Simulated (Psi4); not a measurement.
## Field calculation of BH$_{3}$O (charge −1)

The run: field calculation of BH$_{3}$O, charge −1, multiplicity 2. Method and program: MS2/6-311G*, UKS, in an applied electric field (Psi4 1.11).

The geometry comes from this level: GFN2-xTB.

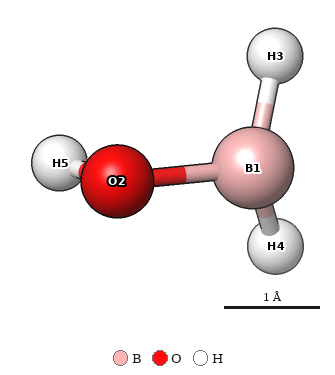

Fig. 1: The structure (ball-and-stick view, seen at a tilt; atoms are numbered from 1 in the order of the input).

**Input (run.py)**
```python
import psi4

psi4.set_memory('1600 MB')
psi4.set_num_threads(1)
psi4.core.set_output_file('run.log', False)

molecule = psi4.geometry("""
-1 2
B
O 1 1.52749
H 1 1.267057 2 111.74232
H 1 1.266831 3 109.51357 2 124.3733
H 2 0.962563 1 108.19583 4 -62.00387
symmetry c1
no_reorient
no_com
""")

psi4.set_options({
    'basis': '6-311G*',
    'reference': 'uks',
    'perturb_h': True,
    'perturb_with': 'dipole',
    'perturb_dipole': [0.01, 0.0, 0.0],
    'dft_pruning_scheme': 'none',
    'ints_tolerance': 1e-08,
    'df_scf_guess': False,
})

energy_value, wavefunction = psi4.energy("MS2", return_wfn=True)
print('E =', round(energy_value, 9))
```

Run as:
```bash
python run.py
```

**What the program printed**
```
=> Loading Basis Set <=

    Name: 6-311G*
    Role: ORBITAL
    Keyword: BASIS

         ---------------------------------------------------------
                                   SCF
                              UKS Reference
                        1 Threads,   1525 MiB Core
         ---------------------------------------------------------

  ==> Geometry <==

    Molecular point group: c1
    Full point group: C1

    Geometry (in Angstrom), charge = -1, multiplicity = 2:

       Center              X                  Y                   Z               Mass
    ------------   -----------------  -----------------  -----------------  -----------------
         B            0.059949653716    -0.032755695551    -0.843497939343    11.009305360000
         O            0.059949653716    -0.032755695551     0.683992060657    15.994914619570
         H            0.059949653716     1.144161874226    -1.312857583114     1.007825032230
         H           -0.925605635038    -0.675538621451    -1.312935544930     1.007825032230
         H           -0.740668117489     0.409050926724     0.984567545208     1.007825032230

  Running in c1 symmetry.

  Rotational constants: A =      4.84985  B =      0.79882  C =      0.76822 [cm^-1]
  Rotational constants: A = 145394.95139  B =  23947.99541  C =  23030.79594 [MHz]
  Nuclear repulsion =   28.035681405593465

  Charge       = -1
  Multiplicity = 2
  Electrons    = 17
  Nalpha       = 9
  Nbeta        = 8

  ==> Algorithm <==

  SCF Algorithm Type is DF.
  DIIS enabled.
  MOM disabled.
  Fractional occupation disabled.
  Guess Type is SAD.
  Energy threshold   = 1.00e-06
  Density threshold  = 1.00e-06
  Integral threshold = 1.00e-08

  ==> Primary Basis <==

  Basis Set: 6-311G*
    Blend: 6-311G*
    Number of shells: 25
    Number of basis functions: 45
    Number of Cartesian functions: 47
    Spherical Harmonics?: true
    Max angular momentum: 2

  ==> DFT Potential <==

   => LibXC <=

    Version 7.1.2

   => Composite Functional: MGGA_MS2 <=

    MGGA_MS2 Meta-GGA XC Functional

    Deriv               =              1
    GGA                 =           TRUE
    Meta                =           TRUE

    Exchange Hybrid     =          FALSE
    MP2 Hybrid          =          FALSE

   => Exchange Functionals <=

    1.0000    XC_MGGA_X_MS2

   => Correlation Functionals <=

    1.0000   XC_GGA_C_REGTPSS

   => LibXC Density Thresholds  <==

    XC_GGA_C_REGTPSS:  1.00E-15
    XC_MGGA_X_MS2:  1.00E-15

   => Molecular Quadrature <=

    Radial Scheme          =       TREUTLER
    Pruning Scheme         =           NONE
    Nuclear Scheme         =       TREUTLER

    Blocking Scheme        =         OCTREE
    BS radius alpha        =              1
    Pruning alpha          =              1
    Radial Points          =             75
    Spherical Points       =            302
    Total Points           =         109302
    Total Blocks           =            859
    Max Points             =            256
    Max Functions          =             45
    Weights Tolerance      =       1.00E-15

   => Loading Basis Set <=

    Name: (6-311G* AUX)
    Role: JKFIT
    Keyword: DF_BASIS_SCF

  ==> Integral Setup <==

  DFHelper Memory: AOs need 0.005 GiB; user supplied 0.792 GiB.
  SCF_SUBTYPE=INCORE selected. In-core MEM_DF algorithm will be used.
  Using in-core AOs.

  ==> MemDFJK: Density-Fitted J/K Matrices <==

    J tasked:                   Yes
    K tasked:                    No
    wK tasked:                   No
    Memory [MiB]:               811
    Algorithm:                 Core
    Schwarz Cutoff:           1E-08
    Mask sparsity (%):       0.1975
    Fitting Condition:        1E-10

   => Auxiliary Basis Set <=

  Basis Set: (6-311G* AUX)
    Blend: CC-PVTZ-JKFIT
    Number of shells: 80
    Number of basis functions: 248
    Number of Cartesian functions: 297
    Spherical Harmonics?: true
    Max angular momentum: 4

  Cached 100.0% of DFT collocation blocks in 0.325 [GiB].

  Perturbing V by 0.010000 mu(x).
  Minimum eigenvalue in the overlap matrix is 1.2338859244E-02.
  Reciprocal condition number of the overlap matrix is 2.5154504583E-03.
    Using symmetric orthogonalization.

  ==> Pre-Iterations <==

  SCF Guess: Superposition of Atomic Densities via on-the-fly atomic UHF (no occupation information).

   -------------------------
    Irrep   Nso     Nmo
   -------------------------
     A         45      45
   -------------------------
    Total      45      45
   -------------------------

  ==> Iterations <==

                           Total Energy        Delta E     RMS |[F,P]|

   @DF-UKS iter SAD:  -101.26940034727670   -1.01269e+02   0.00000e+00
   @DF-UKS iter   1:  -101.60819142470821   -3.38791e-01   1.74903e-02 ADIIS/DIIS
   @DF-UKS iter   2:  -101.05263855845163    5.55553e-01   3.03048e-02 ADIIS/DIIS
   @DF-UKS iter   3:  -101.88564682791188   -8.33008e-01   3.33330e-03 ADIIS/DIIS
   @DF-UKS iter   4:  -101.89663799861093   -1.09912e-02   1.74738e-03 ADIIS/DIIS
   @DF-UKS iter   5:  -101.90017028159617   -3.53228e-03   1.93671e-04 ADIIS/DIIS
   @DF-UKS iter   6:  -101.90021589928988   -4.56177e-05   2.68184e-05 DIIS
   @DF-UKS iter   7:  -101.90021688280910   -9.83519e-07   5.91606e-06 DIIS
   @DF-UKS iter   8:  -101.90021692419893   -4.13898e-08   1.19467e-06 DIIS
   @DF-UKS iter   9:  -101.90021692663593   -2.43701e-09   2.00704e-07 DIIS
  Energy and wave function converged.

  ==> Post-Iterations <==

   Electrons on quadrature grid:
      Nalpha   =    8.9999918598 ; deviation = -8.140e-06
      Nbeta    =    7.9999975826 ; deviation = -2.417e-06
      Ntotal   =   16.9999894424 ; deviation = -1.056e-05

   @Spin Contamination Metric:   2.068685483E-03
   @S^2 Expected:                7.500000000E-01
   @S^2 Observed:                7.520686855E-01
   @S   Expected:                5.000000000E-01
   @S   Observed:                5.000000000E-01

    Orbital Energies [Eh]
    ---------------------

    Alpha Occupied:

       1A    -18.619624     2A     -6.336938     3A     -0.688405
       4A     -0.226512     5A     -0.156919     6A     -0.070955
       7A     -0.051582     8A      0.027186     9A      0.104289

    Alpha Virtual:

      10A      0.247122    11A      0.307289    12A      0.346973
      13A      0.354454    14A      0.450384    15A      0.490772
      16A      0.559886    17A      0.603801    18A      0.646998
      19A      0.701578    20A      0.767513    21A      1.007369
      22A      1.041034    23A      1.089564    24A      1.175323
      25A      1.183405    26A      1.275636    27A      1.347092
      28A      1.480133    29A      1.608793    30A      2.001696
      31A      2.106089    32A      2.214687    33A      2.348105
      34A      2.631239    35A      2.681804    36A      3.083401
      37A      3.235464    38A      3.297565    39A      3.589184
      40A      3.775938    41A      5.139107    42A      5.231052
      43A      5.354117    44A     14.265723    45A     49.874422

    Beta Occupied:

       1A    -18.618923     2A     -6.328612     3A     -0.688132
       4A     -0.214440     5A     -0.145941     6A     -0.065302
       7A     -0.045686     8A      0.029982

    Beta Virtual:

       9A      0.200887    10A      0.253530    11A      0.308982
      12A      0.355706    13A      0.369860    14A      0.461591
      15A      0.546977    16A      0.580681    17A      0.621103
      18A      0.663054    19A      0.706594    20A      0.776221
      21A      1.015871    22A      1.061183    23A      1.111334
      24A      1.184117    25A      1.223619    26A      1.301520
      27A      1.362194    28A      1.495411    29A      1.614325
      30A      2.028980    31A      2.111888    32A      2.225811
      33A      2.355972    34A      2.616283    35A      2.659569
      36A      3.089870    37A      3.245620    38A      3.304697
      39A      3.599102    40A      3.788867    41A      5.143939
      42A      5.236295    43A      5.365581    44A     14.255831
      45A     49.874768

    Final Occupation by Irrep:
              A
    DOCC [     8 ]
    SOCC [     1 ]
    NA   [     9 ]
    NB   [     8 ]

  @DF-UKS Final Energy:  -101.90021692663593

   => Energetics <=

    Nuclear Repulsion Energy =             28.0356814055934649
    One-Electron Energy =                -198.3195181445492210
    Two-Electron Energy =                  82.3954471495375174
    DFT Exchange-Correlation Energy =     -14.0118273372176940
    Empirical Dispersion Energy =           0.0000000000000000
    VV10 Nonlocal Energy =                  0.0000000000000000
    Total Energy =                       -101.9002169266359346

  UHF NO Occupations:
  HONO-2 :    7  A 1.9997925
  HONO-1 :    8  A 1.9993279
  HONO-0 :    9  A 1.0000000
  LUNO+0 :   10  A 0.0006721
  LUNO+1 :   11  A 0.0002075
  LUNO+2 :   12  A 0.0000968
  LUNO+3 :   13  A 0.0000489

Computation Completed

Properties will be evaluated at   0.000000,   0.000000,   0.000000 [a0]

Properties computed using the SCF density matrix

 Multipole Moments:

 ------------------------------------------------------------------------------------
     Multipole            Electronic (a.u.)      Nuclear  (a.u.)        Total (a.u.)
 ------------------------------------------------------------------------------------

 L = 1.  Multiply by 2.5417464519 to convert [e a0] to [Debye]
 Dipole X            :          0.8478635           -1.5627631           -0.7148996
 Dipole Y            :         -0.6245862            0.8538730            0.2292868
 Dipole Z            :          2.0977716           -0.7309060            1.3668656
 Magnitude           :                                                    1.5594792

 ------------------------------------------------------------------------------------

	total time  =          6 seconds =       0.10 minutes
```

**Standard output**
```
E = -101.900216927
```

**Results in brief**

- outcome: converged
- total energy: −101.900217 hartree
- basis functions: 45
- ⟨S²⟩: 0.752
- hardware: 1 thread of Intel Xeon @ 2.50GHz (Skylake/Cascade Lake), 64 GiB of memory available, shared host
- wall time: 8.4 s
- peak memory: 0.54 GiB

Settings noted for this run: dft_pruning_scheme set to none; ints_tolerance set to 1e-08; df_scf_guess set to false. Also noted for this run: unbound anion.
